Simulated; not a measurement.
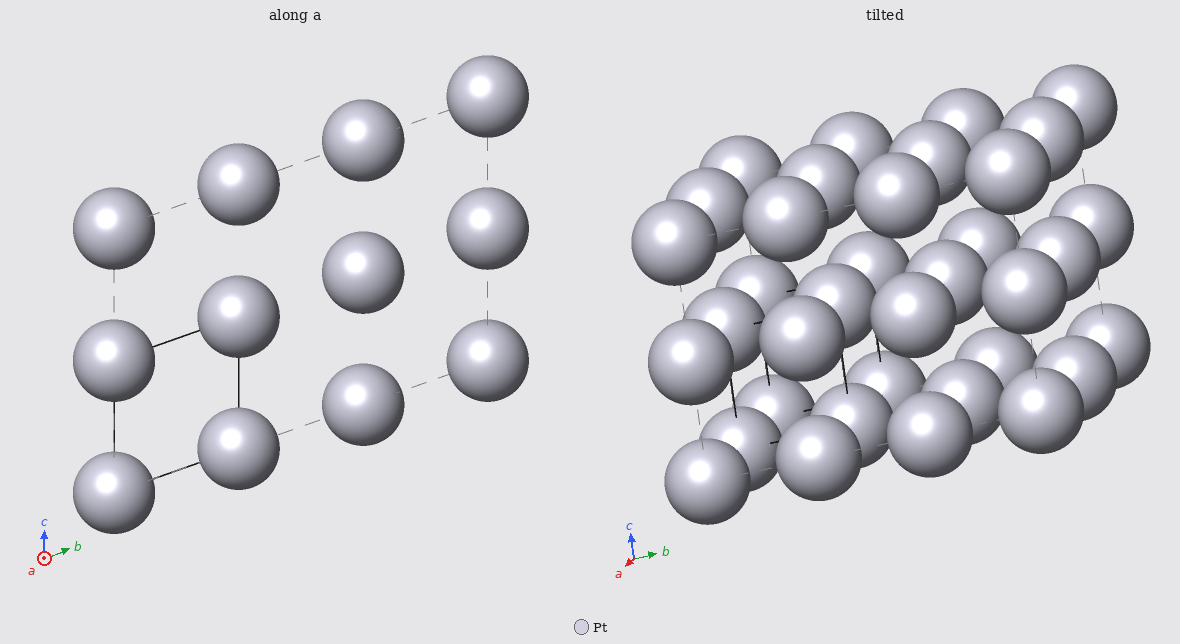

View along the a axis and slightly off an axis, drawn as a spheres-only model. A 2×3×2 array of cells is drawn; the simulation cell has the solid edges.

Input for the calculation:
```yaml
crystal:
  lattice:
    - [0.0, 1.9851668756, 1.9851668756]
    - [1.9851668756, 0.0, 1.9851668756]
    - [1.9851668756, 1.9851668756, 0.0]
  atoms:
    - { symbol: Pt, position: [0.0, 0.0, 0.0] }
basis:
  ecutwfc: 600
  ecutrho_ratio: 5
kpoints:
  mp_grid: { grid: [18, 18, 18] }
hamiltonian:
  xc: pbe
scf:
  occupations: { method: gaussian, width: 0.05 }
output:
  forces: true
  stress: true
  eigenvalues: true
```

The numbers come from an electronic-structure code, DFT PBE, scalar-relativistic, plane waves, PAW, using 600 eV cutoff, k-points on an 18×18×18 grid, Gaussian smearing of 0.05 eV, no spin polarisation.

Classify it as metallic or gapped, with the value.

A metal: bands cross the Fermi level.

How far is the cell from zero pressure?

The computed pressure is -0.1 GPa, close to zero.

Origin of the cell: the standard structure of this element. The cell was then strained or its atoms displaced on purpose. The program was used for an electronic-structure calculation on it.

Time and hardware: a run of the PBE single point behind this took 1.3 s on 2 threads (processor not recorded). The program was a development build.
